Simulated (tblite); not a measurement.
C6H8N2O2Si: geometry relaxation

- system: C6H8N2O2Si
- method: GFN2-xTB geometry optimisation, gas phase (tblite 0.8.0)

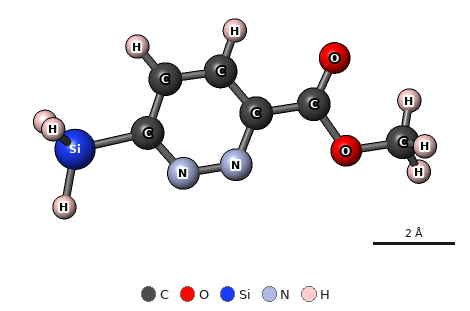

*The structure as given in the input (ball-and-stick view, seen at a tilt).*

Bond lengths as drawn: C–C 1.37 to 1.45 Å, C–H 1.07 to 1.12 Å, C–N 1.35 to 1.37 Å, C–O 1.25 to 1.42 Å, C–Si 1.85 Å, H–Si 1.45 to 1.47 Å and N–N 1.33 Å.

**Summary**

| quantity | value |
| --- | --- |
| outcome | converged |
| total energy | −886.8582 eV |
| hardware | 1 CPU thread, shared host |
| wall time | 0.64 s |
| peak memory | 0.18 GiB |

**Input file**
```
{"job": {"kind": "relax", "xc": "GFN2-xTB", "basis": "xTB"}, "charge": 0, "multiplicity": 1}
C     -4.163700    -0.120200    -0.773200
O     -2.808700     0.289500    -0.673500
C     -1.874700    -0.676600    -0.211000
O     -2.251100    -1.838900     0.074600
C     -0.492200    -0.251800    -0.100500
C      0.505500    -1.098600     0.319000
C      1.834100    -0.711300     0.424500
C      2.111500     0.615100     0.072600
Si     3.839100     1.267400     0.160000
N      1.113500     1.426900    -0.345200
N     -0.153900     1.028200    -0.444200
H     -4.731100     0.127000     0.155900
H     -4.644000     0.379200    -1.633900
H     -4.202400    -1.212100    -0.889800
H      0.275800    -2.106900     0.596300
H      2.615000    -1.367600     0.773900
H      3.928100     2.668700    -0.228800
H      4.424400     1.129700     1.484300
H      4.665100     0.461500    -0.753300
```

The first line tells a small driver script what to run in tblite; the rest is the geometry in Å.

Launched with:
```bash
OMP_NUM_THREADS=1 python <driver script> task.json out
```

**The program's output**
```
step      E/eV     max force
  0    -886.31447    4.020
  1    -886.62099    3.945
  2    -886.70828    1.249
  3    -886.73979    0.433
  4    -886.76367    0.337
  5    -886.78798    0.599
  6    -886.79944    0.329
  7    -886.80590    0.198
  8    -886.81241    0.249
  9    -886.82056    0.317
 10    -886.82840    0.243
 11    -886.83346    0.136
 12    -886.83580    0.090
 13    -886.83714    0.106
 14    -886.83837    0.101
 15    -886.83951    0.087
 16    -886.84058    0.088
 17    -886.84161    0.092
 18    -886.84260    0.085
 19    -886.84350    0.082
 20    -886.84433    0.074
 21    -886.84517    0.083
 22    -886.84599    0.079
 23    -886.84671    0.063
 24    -886.84731    0.050
 25    -886.84789    0.054
 26    -886.84858    0.076
 27    -886.84945    0.085
 28    -886.85054    0.094
 29    -886.85183    0.131
 30    -886.85326    0.133
 31    -886.85468    0.092
 32    -886.85583    0.072
 33    -886.85658    0.063
 34    -886.85702    0.047
 35    -886.85729    0.041
 36    -886.85752    0.035
 37    -886.85773    0.030
 38    -886.85789    0.026
 39    -886.85800    0.022
 40    -886.85807    0.015
 41    -886.85811    0.015
 42    -886.85815    0.013
 43    -886.85818    0.012
 44    -886.85821    0.010
```

**Trajectory as extended XYZ (Å, eV, eV/Å), 6 of the 45 frames kept, from step=0 to step=44**
```
19
Properties=species:S:1:pos:R:3:forces:R:3 step=0 energy=-886.31447
C    -4.1637   -0.1202   -0.7732   -0.2330  -0.2140   0.3300
O    -2.8087    0.2895   -0.6735    1.6760  -1.5130   0.8140
C    -1.8747   -0.6766   -0.2110   -3.5940  -1.7990  -0.0820
O    -2.2511   -1.8389    0.0746    1.0400   3.0680  -0.7370
C    -0.4922   -0.2518   -0.1005    0.9620   2.6980  -0.7860
C     0.5055   -1.0986    0.3190    0.9350  -1.3440   0.6230
C     1.8341   -0.7113    0.4245   -0.7050   0.7200  -0.2700
C     2.1115    0.6151    0.0726   -1.7080   0.0000  -0.2050
Si    3.8391    1.2674    0.1600    1.1860   0.6970  -0.3690
N     1.1135    1.4269   -0.3452   -1.2570  -1.0900   0.0850
N    -0.1539    1.0282   -0.4442    1.6670  -0.5670   0.5280
H    -4.7311    0.1270    0.1559    0.4740   0.0130  -0.5100
H    -4.6440    0.3792   -1.6339    0.4690  -0.1500   0.3960
H    -4.2024   -1.2121   -0.8898   -0.0460   0.1600  -0.0900
H     0.2758   -2.1069    0.5963   -0.3830  -0.4290   0.0560
H     2.6150   -1.3676    0.7739   -0.1160  -0.0680  -0.0470
H     3.9281    2.6687   -0.2288   -0.1560   0.0060  -0.0330
H     4.4244    1.1297    1.4843   -0.1010  -0.1430   0.2740
H     4.6651    0.4615   -0.7533   -0.1110  -0.0460   0.0220
19
Properties=species:S:1:pos:R:3:forces:R:3 step=9 energy=-886.82056
C    -4.1183   -0.1441   -0.7534    0.0670   0.0500  -0.0200
O    -2.7483    0.2557   -0.6437   -0.1070  -0.2000   0.0200
C    -1.8969   -0.6675   -0.2175    0.0300  -0.2990   0.1000
O    -2.2123   -1.8028    0.0724    0.0730   0.2840  -0.0710
C    -0.4676   -0.2153   -0.1140   -0.0770  -0.0320  -0.0020
C     0.4800   -1.1464    0.3355    0.0140   0.0710  -0.0050
C     1.7791   -0.7014    0.4256    0.0760  -0.0570   0.0040
C     2.0703    0.6215    0.0711    0.0800  -0.0080   0.0250
Si    3.8547    1.2992    0.1368   -0.1030  -0.0330  -0.0710
N     1.1005    1.4276   -0.3435   -0.0070   0.0480  -0.0350
N    -0.1270    1.0229   -0.4362   -0.1590   0.0900  -0.0270
H    -4.6580    0.1423    0.1552    0.1020  -0.0320  -0.0740
H    -4.5311    0.3888   -1.6091    0.0320   0.0010   0.0340
H    -4.2077   -1.2291   -0.9000    0.1370   0.2240   0.0530
H     0.1826   -2.1526    0.5914   -0.0280   0.0390  -0.0150
H     2.5735   -1.3485    0.7553    0.0930  -0.1230   0.0630
H     3.8931    2.7043   -0.2507   -0.0710  -0.0760  -0.0020
H     4.3728    1.1047    1.4959   -0.0820  -0.0050   0.0020
H     4.6508    0.4499   -0.7634   -0.0700   0.0590   0.0210
19
Properties=species:S:1:pos:R:3:forces:R:3 step=18 energy=-886.84260
C    -4.0807   -0.1270   -0.7548   -0.0250   0.0180  -0.0060
O    -2.7131    0.2485   -0.6409   -0.0710  -0.0300  -0.0110
C    -1.8787   -0.6848   -0.2077   -0.0230  -0.0160   0.0140
O    -2.1988   -1.8146    0.0824   -0.0170   0.0620  -0.0200
C    -0.4636   -0.2180   -0.1083   -0.0160  -0.0130   0.0050
C     0.4837   -1.1467    0.3380   -0.0070  -0.0340   0.0130
C     1.7846   -0.7146    0.4294    0.0130  -0.0080  -0.0190
C     2.0588    0.6097    0.0638    0.0300  -0.0060   0.0240
Si    3.8250    1.2993    0.1267    0.0020   0.0080  -0.0260
N     1.0896    1.4213   -0.3448    0.0170  -0.0060   0.0020
N    -0.1421    1.0257   -0.4291    0.0060  -0.0180   0.0020
H    -4.6158    0.1596    0.1538    0.0390  -0.0350   0.0000
H    -4.4963    0.4121   -1.6038    0.0520  -0.0010  -0.0190
H    -4.1618   -1.2083   -0.9015   -0.0130   0.0830   0.0130
H     0.1601   -2.1447    0.5873    0.0330  -0.0540   0.0250
H     2.5754   -1.3689    0.7648    0.0310   0.0160   0.0060
H     3.8332    2.7000   -0.2670   -0.0310  -0.0150   0.0050
H     4.3085    1.0987    1.4981   -0.0130   0.0170  -0.0270
H     4.6222    0.4619   -0.7787   -0.0080   0.0320   0.0200
19
Properties=species:S:1:pos:R:3:forces:R:3 step=26 energy=-886.84858
C    -4.0683   -0.1047   -0.7609   -0.0150  -0.0070  -0.0020
O    -2.6977    0.2574   -0.6441   -0.0520  -0.0560   0.0010
C    -1.8797   -0.6876   -0.2026   -0.0100  -0.0410   0.0190
O    -2.2235   -1.8103    0.0862    0.0270   0.0140   0.0090
C    -0.4589   -0.2406   -0.0976   -0.0170  -0.0390   0.0030
C     0.4916   -1.1701    0.3470    0.0090  -0.0060   0.0080
C     1.7919   -0.7311    0.4308    0.0060   0.0260  -0.0040
C     2.0576    0.5934    0.0624    0.0390   0.0120   0.0030
Si    3.8099    1.3075    0.1169    0.0200   0.0150  -0.0110
N     1.0874    1.4047   -0.3419   -0.0090  -0.0240   0.0000
N    -0.1421    1.0043   -0.4198   -0.0060  -0.0460   0.0080
H    -4.5974    0.1700    0.1550    0.0100   0.0340  -0.0470
H    -4.4729    0.4395   -1.6121    0.0120   0.0190   0.0420
H    -4.1618   -1.1840   -0.9113    0.0140   0.0510  -0.0190
H     0.1870   -2.1731    0.6050   -0.0330   0.0070  -0.0080
H     2.5949   -1.3707    0.7683   -0.0300  -0.0110  -0.0110
H     3.7739    2.7071   -0.2777    0.0000  -0.0110   0.0050
H     4.2792    1.1142    1.4935    0.0320   0.0240  -0.0230
H     4.6191    0.4833   -0.7894    0.0040   0.0390   0.0290
19
Properties=species:S:1:pos:R:3:forces:R:3 step=35 energy=-886.85729
C    -4.0520   -0.0625   -0.7751    0.0070  -0.0100   0.0000
O    -2.6697    0.2367   -0.6421   -0.0180   0.0020   0.0060
C    -1.8857   -0.7281   -0.1808    0.0030   0.0130   0.0040
O    -2.2589   -1.8374    0.1195    0.0270   0.0260   0.0000
C    -0.4585   -0.2959   -0.0780   -0.0050  -0.0050  -0.0090
C     0.5023   -1.2135    0.3653    0.0040   0.0040  -0.0070
C     1.8012   -0.7612    0.4357    0.0040   0.0030   0.0010
C     2.0568    0.5646    0.0638    0.0120  -0.0070  -0.0070
Si    3.7875    1.3382    0.1025    0.0050  -0.0090   0.0110
N     1.0742    1.3624   -0.3408   -0.0040  -0.0160   0.0000
N    -0.1500    0.9487   -0.4116   -0.0050  -0.0070   0.0040
H    -4.5779    0.2205    0.1401    0.0130  -0.0130  -0.0240
H    -4.4241    0.5224   -1.6142    0.0170  -0.0130   0.0200
H    -4.1858   -1.1321   -0.9535   -0.0340   0.0220  -0.0020
H     0.2037   -2.2174    0.6284    0.0090   0.0100   0.0010
H     2.6101   -1.3965    0.7659   -0.0100  -0.0140   0.0020
H     3.6838    2.7339   -0.2961    0.0000  -0.0230   0.0020
H     4.2885    1.1741    1.4706    0.0030   0.0220   0.0120
H     4.6445    0.5523   -0.7918   -0.0270   0.0160  -0.0120
19
Properties=species:S:1:pos:R:3:forces:R:3 step=44 energy=-886.85821
C    -4.0502   -0.0581   -0.7770    0.0060   0.0020  -0.0010
O    -2.6669    0.2334   -0.6411   -0.0020   0.0050  -0.0030
C    -1.8845   -0.7310   -0.1772   -0.0060   0.0040   0.0000
O    -2.2590   -1.8384    0.1272    0.0070  -0.0020   0.0050
C    -0.4566   -0.3017   -0.0774   -0.0070   0.0010  -0.0040
C     0.5045   -1.2190    0.3654   -0.0060   0.0010  -0.0010
C     1.8036   -0.7677    0.4358   -0.0030  -0.0030   0.0020
C     2.0590    0.5578    0.0641    0.0050  -0.0030   0.0080
Si    3.7847    1.3402    0.1053    0.0070   0.0070  -0.0010
N     1.0763    1.3553   -0.3413    0.0020  -0.0080   0.0040
N    -0.1479    0.9425   -0.4117    0.0010  -0.0030  -0.0040
H    -4.5756    0.2251    0.1377    0.0020  -0.0070  -0.0070
H    -4.4137    0.5347   -1.6138   -0.0040  -0.0050   0.0060
H    -4.1976   -1.1245   -0.9619    0.0030   0.0080   0.0010
H     0.2072   -2.2222    0.6315   -0.0030  -0.0010  -0.0030
H     2.6092   -1.4065    0.7672    0.0040   0.0010  -0.0010
H     3.6696    2.7325   -0.2985   -0.0030   0.0040   0.0010
H     4.2904    1.1919    1.4737    0.0010   0.0030  -0.0040
H     4.6379    0.5649   -0.8002   -0.0030  -0.0030   0.0010
```

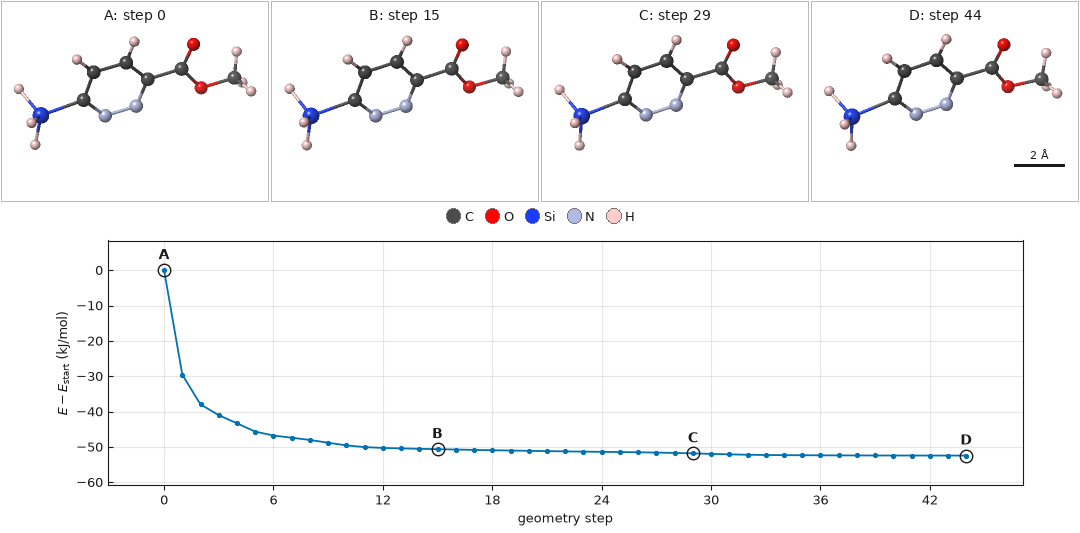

*Frames of the relaxation (ball-and-stick view, seen at a tilt) above the curves, on which the letters mark them (steps are counted from 0).*

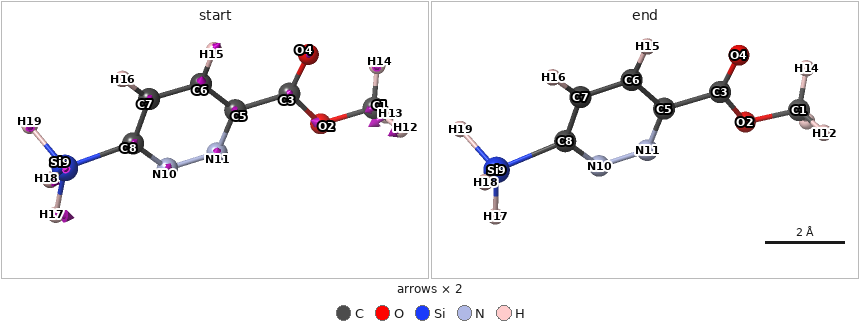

*Before (left) and after (right) the relaxation, at one scale (ball-and-stick view, seen at a tilt). The pink arrows give the displacements, magnified 2 times.*

The largest moves after the best rigid fit, 0.28 Å, are those of H13 and H17. By element the largest moves are H 0.28 Å, O 0.16 Å, C 0.13 Å, Si 0.11 Å, N 0.09 Å. Among the contacts that change: O2–C3 1.421 → 1.326 Å, C3–O4 1.255 → 1.208 Å, C8–Si9 1.849 → 1.895 Å, C3–C5 1.451 → 1.494 Å. Among the angles that change: C7–C6–H15 116.6° → 123.5°, C5–C6–C7 123.1° → 116.7°, C8–Si9–H18 112.7° → 107.0°. After 44 geometry steps the energy has fallen by 52.5 kJ/mol. The largest force component goes from 3.6 to 0.008 eV/Å. (Atoms are counted from 1 in the order of the input.)

Hardware: one thread of Arm Neoverse N1. The machine was shared with other jobs.
